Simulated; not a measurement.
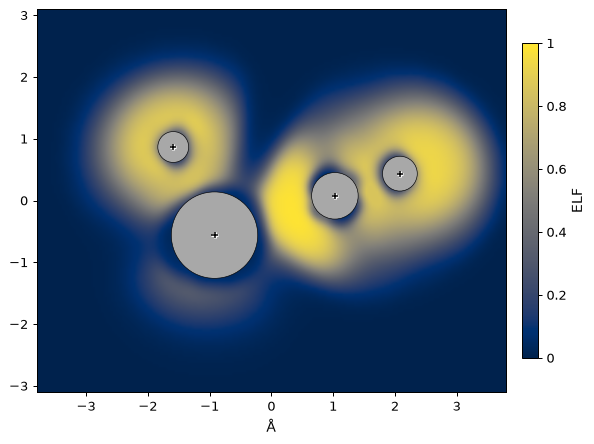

The electron localisation function on a plane through atoms (crosses mark nuclei in the plane; grey discs cover the cores).

Method: isolated molecule in a Gaussian basis; Kohn-Sham density functional theory, functional PBE0.

Candidates:
A. CH₂CuFO₂
B. CH₂ClGe (doublet)
C. CHF₂OSi (charge +1)

Question: Which candidate gave the map?

Answer: Candidate C: CHF₂OSi on the plane of atoms C1, Si5 and F2, which holds C, F, O and Si. C–O (1.11 Å): the ELF peaks at about 0.85 between the atoms (a multiple bond). Si–F (1.58 Å): the ELF peaks at about 0.85 in the valence shell of F, 0.6 Å from its nucleus, and is about 0.55 at the midpoint.

Time and hardware: 3 timed runs behind this (inputs of 5 to 7 atoms) needed 9.9 to 18 s of wall time each, on one thread of Arm Neoverse V1. The hosts were shared, so the times are rough. The program was a development build.
